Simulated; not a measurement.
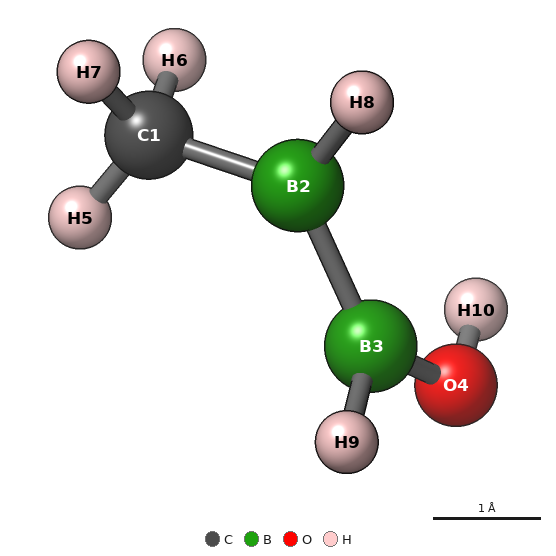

The view is orthographic, and the bar gives the scale. The computed structure is the end point of a PBE0-D4/def2-TZVP optimisation. No frequency run is at hand to confirm it as a minimum.

Give an XYZ file in the frame of the picture: x to the right, y up, z towards the viewer, origin at the mean of the atomic positions.

```xyz
10
CH6B2O
C   -1.23   0.85  -0.01
B    0.16   0.37   0.51
B    0.85  -1.13   0.19
O    1.65  -1.49  -0.84
H   -1.87   0.07  -0.44
H   -0.99   1.55  -0.83
H   -1.79   1.44   0.71
H    0.77   1.15   1.21
H    0.62  -2.03   0.97
H    1.83  -0.79  -1.46
```

Timing: the PBE0-D4/def2-TZVP relaxation behind this (10 atoms in its input) needed 41 s of wall time on 2 threads of Arm Neoverse V1. The host was shared, so the time is rough. The program was a development build.
